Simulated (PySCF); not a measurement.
# C₂H₁₀O₂PSi₂: geometry relaxation

The run: geometry relaxation of C₂H₁₀O₂PSi₂, multiplicity 2, SMILES [O]P(=O)(C[SiH3])C[SiH3]. Method and program: PBE0-D3(BJ)/def2-SVP geometry optimisation, gas phase (PySCF 2.14.0).

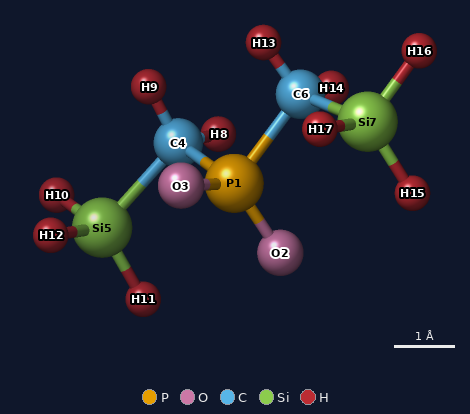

Figure 1. The structure as given in the input (ball-and-stick view, seen at a tilt; atoms are numbered from 1 in the order of the input).

**Input file**
```
{"job": {"xc": "PBE0", "basis": "def2-SVP", "d3": "d3bj", "grid": 2, "kind": "geom", "shake": 0.01}, "charge": 0, "multiplicity": 2}
P      0.021389    -0.527614    -0.139302
O     -0.002465    -0.832555    -1.587142
O     -0.016640    -1.550286     0.892058
C     -1.337408     0.721046     0.206003
Si    -2.930392    -0.352321    -0.109745
C      1.362458     0.730901     0.209649
Si     2.939074    -0.330040    -0.099478
H     -1.259380     1.560463    -0.481776
H     -1.277222     1.066045     1.255261
H     -4.005583     0.619228     0.194411
H     -2.972393    -0.771686    -1.485054
H     -2.957560    -1.450551     0.856767
H      1.240985     1.072838     1.230459
H      1.249254     1.567367    -0.463919
H      2.965584    -0.756379    -1.495476
H      3.997787     0.659470     0.194269
H      2.972999    -1.426126     0.843105
```

The first line tells a small driver script what to run in PySCF; the rest is the geometry in Å.

Run as:
```bash
OMP_NUM_THREADS=1 python <driver script> task.json out
```

**Output**
```
step   0  E = -1151.86804799  max force = 0.047861
step   1  E = -1151.88241836  max force = 0.018865
step   2  E = -1151.88649861  max force = 0.018561
step   3  E = -1151.88859913  max force = 0.015500
step   4  E = -1151.88912145  max force = 0.020173
step   5  E = -1151.89080470  max force = 0.023235
step   6  E = -1151.89245768  max force = 0.038218
step   7  E = -1151.89431311  max force = 0.022553
step   8  E = -1151.89465407  max force = 0.023374
step   9  E = -1151.89577475  max force = 0.001203
step  10  E = -1151.89586651  max force = 0.002129
step  11  E = -1151.89604411  max force = 0.004152
step  12  E = -1151.89628963  max force = 0.005931
step  13  E = -1151.89696162  max force = 0.014023
step  14  E = -1151.89787330  max force = 0.018781
step  15  E = -1151.89949624  max force = 0.020402
step  16  E = -1151.90110556  max force = 0.017638
step  17  E = -1151.90194299  max force = 0.012176
step  18  E = -1151.90359339  max force = 0.012486
step  19  E = -1151.90389104  max force = 0.007986
step  20  E = -1151.90410030  max force = 0.002423
step  21  E = -1151.90412988  max force = 0.001049
step  22  E = -1151.90414562  max force = 0.000619
step  23  E = -1151.90415388  max force = 0.000704
step  24  E = -1151.90416884  max force = 0.000634
step  25  E = -1151.90417500  max force = 0.000332
optimisation converged
```

**Trajectory as extended XYZ (Å, eV, eV/Å), 6 of the 26 frames kept, from step=0 to step=25**
```
17
Properties=species:S:1:pos:R:3:forces:R:3 step=0 energy=-31343.92610
P     0.0214   -0.5276   -0.1393   -0.1547   1.7760  -0.7057
O    -0.0025   -0.8326   -1.5871    0.0679   0.2200  -1.6008
O    -0.0166   -1.5503    0.8921    0.0473  -1.7484   2.4611
C    -1.3374    0.7210    0.2060   -1.0855  -0.6954   0.2257
Si   -2.9304   -0.3523   -0.1098    0.4599   1.1989   0.8952
C     1.3625    0.7309    0.2097    0.5529  -1.1160  -0.2346
Si    2.9391   -0.3300   -0.0995   -0.2039   1.3142   0.1645
H    -1.2594    1.5605   -0.4818    0.0651   0.2208  -0.2815
H    -1.2772    1.0660    1.2553    0.0679  -0.1765  -0.2345
H    -4.0056    0.6192    0.1944   -0.3921   0.0852  -0.0106
H    -2.9724   -0.7717   -1.4850   -0.0240  -0.3291  -0.9009
H    -2.9576   -1.4506    0.8568   -0.0110  -0.3822   0.2101
H     1.2410    1.0728    1.2305    0.0525   0.0097   0.5622
H     1.2492    1.5674   -0.4639    0.0263   0.3968  -0.5560
H     2.9656   -0.7564   -1.4955    0.0252  -0.1815  -0.4603
H     3.9978    0.6595    0.1943    0.4841   0.0478  -0.0047
H     2.9730   -1.4261    0.8431    0.0222  -0.6401   0.4707
17
Properties=species:S:1:pos:R:3:forces:R:3 step=5 energy=-31344.54534
P     0.0110   -0.3174    0.0429   -0.0957  -1.1948   1.0928
O    -0.0648   -0.5388   -1.5465   -0.0786  -0.2485  -0.6690
O    -0.0058   -1.4559    1.0184    0.0802   0.3588  -0.6307
C    -1.4919    0.6299    0.1635   -1.0217   0.6627  -0.0548
Si   -3.1100   -0.3510   -0.1126    0.2570   0.1820   0.2329
C     1.5025    0.6229    0.1835    0.7968   0.6164   0.0983
Si    3.1193   -0.3439   -0.0988   -0.1331   0.3395   0.0799
H    -1.5606    1.5024   -0.5068    0.2749  -0.0438  -0.0430
H    -1.5403    1.0137    1.1983    0.1173  -0.1057   0.0322
H    -4.1813    0.6562    0.1279   -0.1366  -0.0168   0.0013
H    -3.1835   -0.8345   -1.5055   -0.0046  -0.0763  -0.2504
H    -3.2362   -1.4825    0.8336   -0.0150  -0.0760   0.0983
H     1.5479    1.0070    1.2142    0.0029  -0.0696   0.1195
H     1.5427    1.4977   -0.4835   -0.1985  -0.0466  -0.1141
H     3.2016   -0.8330   -1.4975   -0.0287  -0.0400  -0.1274
H     4.1658    0.6904    0.1412    0.1746  -0.0633  -0.0349
H     3.2740   -1.4632    0.8478    0.0088  -0.1781   0.1691
17
Properties=species:S:1:pos:R:3:forces:R:3 step=10 energy=-31344.68308
P     0.0152   -0.3666   -0.0131   -0.0143   0.1095  -0.0927
O    -0.1028   -0.5453   -1.6303    0.0022  -0.0056   0.0251
O     0.0332   -1.5939    0.8248    0.0154  -0.0608   0.0014
C    -1.4825    0.6548    0.1470    0.0024  -0.0441   0.0354
Si   -3.0972   -0.3231   -0.0895   -0.0043   0.0053  -0.0033
C     1.4860    0.6612    0.2077   -0.0076  -0.0293   0.0553
Si    3.1008   -0.3060   -0.0533    0.0029  -0.0045  -0.0016
H    -1.4429    1.5281   -0.5213   -0.0016   0.0019  -0.0070
H    -1.4488    1.0150    1.1912    0.0077   0.0243  -0.0080
H    -4.2268    0.6255    0.1509    0.0011  -0.0022  -0.0013
H    -3.1779   -0.8440   -1.4830    0.0021  -0.0018   0.0050
H    -3.1649   -1.4394    0.8916    0.0012   0.0022   0.0012
H     1.4807    1.0268    1.2481   -0.0136   0.0113  -0.0053
H     1.4395    1.5252   -0.4729    0.0096  -0.0061  -0.0057
H     3.1226   -0.8675   -1.4358   -0.0079  -0.0097   0.0067
H     4.2379    0.6493    0.1100   -0.0013   0.0002  -0.0120
H     3.2181   -1.3999    0.9481    0.0061   0.0093   0.0070
17
Properties=species:S:1:pos:R:3:forces:R:3 step=15 energy=-31344.78185
P     0.0143   -0.2628   -0.2284   -0.1463   1.0491  -0.6882
O    -0.0265   -0.3121   -1.8519    0.1483  -0.3924   0.4462
O     0.0600   -1.6618    0.3057   -0.0608  -0.4574  -0.0844
C    -1.4754    0.6854    0.1445    0.1648  -0.1264   0.3827
Si   -3.0618   -0.3507   -0.0045    0.0014   0.0143  -0.0282
C     1.4766    0.6990    0.1973   -0.0588  -0.1050   0.0396
Si    3.0448   -0.3713    0.0656    0.0129  -0.0150  -0.0484
H    -1.5126    1.5706   -0.5116    0.0053  -0.0359  -0.0492
H    -1.3916    1.0517    1.1834   -0.0604   0.0155  -0.0156
H    -4.2188    0.5536    0.2729   -0.0023   0.0007  -0.0090
H    -3.1814   -0.9031   -1.3822    0.0017  -0.0106   0.0035
H    -3.0412   -1.4474    1.0014   -0.0079   0.0034   0.0067
H     1.3835    1.0780    1.2282    0.0011   0.0218   0.0002
H     1.5386    1.5624   -0.4847    0.0012   0.0216   0.0083
H     3.0095   -1.1529   -1.2023    0.0089   0.0038   0.0126
H     4.2280    0.5414    0.0470   -0.0041   0.0077   0.0136
H     3.1445   -1.2801    1.2398   -0.0048   0.0048   0.0096
17
Properties=species:S:1:pos:R:3:forces:R:3 step=20 energy=-31344.90713
P     0.0036   -0.1847   -0.3456   -0.0249   0.0357   0.0346
O    -0.0034   -0.4297   -1.8747    0.0156   0.0142  -0.1246
O     0.0108   -1.6438    0.1592    0.0060  -0.0443   0.0679
C    -1.4685    0.7045    0.1674   -0.0129  -0.0053   0.0025
Si   -3.0399   -0.3620    0.0405    0.0077   0.0067   0.0087
C     1.4725    0.7114    0.1638    0.0102   0.0000  -0.0026
Si    3.0332   -0.3751    0.0729   -0.0003  -0.0014   0.0124
H    -1.5667    1.5890   -0.4850   -0.0057   0.0115   0.0106
H    -1.3529    1.0652    1.2028    0.0052  -0.0092   0.0028
H    -4.2090    0.5356    0.2878   -0.0015  -0.0004  -0.0072
H    -3.1409   -0.9522   -1.3217    0.0021  -0.0076   0.0010
H    -3.0152   -1.4276    1.0799   -0.0032   0.0041   0.0034
H     1.3514    1.0849    1.1939   -0.0097  -0.0015  -0.0014
H     1.5776    1.5875   -0.4986    0.0095  -0.0022   0.0019
H     3.0686   -1.1177   -1.2156   -0.0007   0.0036  -0.0038
H     4.2182    0.5306    0.1656    0.0010  -0.0005  -0.0021
H     3.0508   -1.3158    1.2274    0.0016  -0.0033  -0.0043
17
Properties=species:S:1:pos:R:3:forces:R:3 step=25 energy=-31344.90916
P     0.0002   -0.1575   -0.3738    0.0086  -0.0070  -0.0054
O     0.0051   -0.3675   -1.9105   -0.0078   0.0032   0.0171
O    -0.0031   -1.6247    0.1128    0.0004  -0.0021  -0.0133
C    -1.4721    0.7179    0.1623    0.0011   0.0086   0.0103
Si   -3.0271   -0.3753    0.0591   -0.0038  -0.0036  -0.0094
C     1.4733    0.7139    0.1672    0.0013  -0.0047   0.0141
Si    3.0229   -0.3884    0.0692    0.0013   0.0053  -0.0112
H    -1.5922    1.6116   -0.4732    0.0017  -0.0040  -0.0045
H    -1.3425    1.0632    1.2014    0.0008   0.0022  -0.0019
H    -4.2148    0.5186    0.2132   -0.0003  -0.0006   0.0005
H    -3.0842   -1.0589   -1.2613    0.0014   0.0009   0.0007
H    -3.0180   -1.3677    1.1690    0.0000   0.0013   0.0018
H     1.3410    1.0634    1.2045    0.0040   0.0026  -0.0015
H     1.6015    1.6040   -0.4716   -0.0068   0.0004  -0.0042
H     3.0730   -1.0783   -1.2481    0.0001  -0.0022   0.0020
H     4.2156    0.5003    0.2150   -0.0002  -0.0012   0.0030
H     3.0117   -1.3745    1.1847   -0.0018   0.0009   0.0019
```

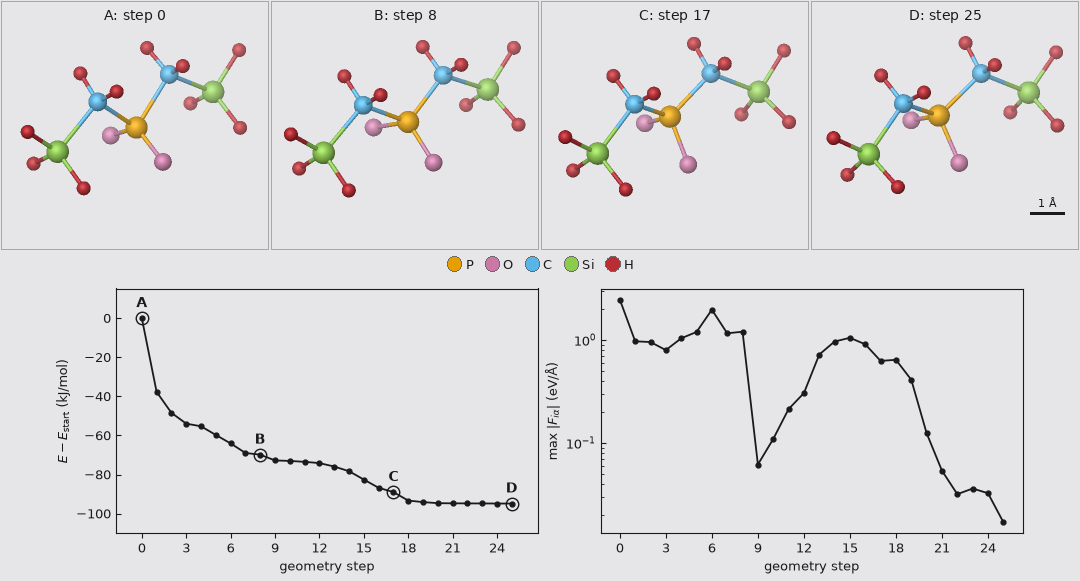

Figure 2. Frames of the relaxation (ball-and-stick view, seen at a tilt) above the curves, on which the letters mark them (steps are counted from 0).

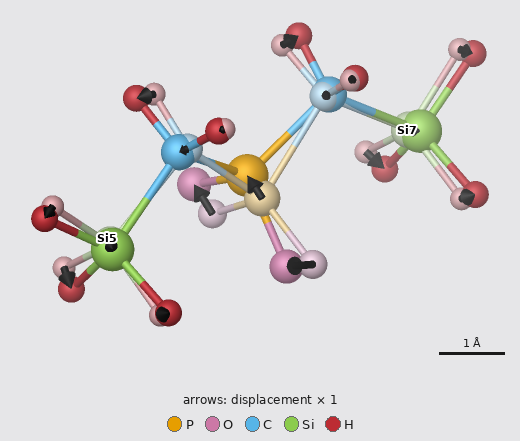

Figure 3. Start (faint) and end (solid) with the displacements as black arrows, at true length (ball-and-stick view, seen at a tilt). The two geometries are laid on each other by the best rigid fit. The energy falls by 94.9 kJ/mol in 25 geometry steps. The largest force component goes from 2.5 to 0.017 eV/Å. The atom that moves furthest after the best rigid fit is O3 (0.78 Å). By element the largest moves are O 0.78 Å, P 0.44 Å, H 0.40 Å, Si 0.20 Å, C 0.14 Å. Among the contacts that change: P1–O3 1.453 → 1.546 Å, P1–C4 1.877 → 1.795 Å, P1–C6 1.872 → 1.795 Å, P1–O2 1.480 → 1.551 Å. Among the angles that change: O2–P1–O3 123.3° → 100.6°, C4–P1–C6 92.1° → 110.3°, P1–C4–Si5 101.3° → 112.0°. (Atoms are counted from 1 in the order of the input.)

**Summary**

- outcome: converged
- total energy: −1151.904175 hartree
- ⟨S²⟩: 0.762
- dipole moment: 4.41 D
- point group: Cs
- hardware: 1 CPU thread, shared host
- wall time: 11 min
- peak memory: 0.94 GiB

Hardware used: one thread of Intel Xeon 6975P-C. The machine was shared with other jobs.
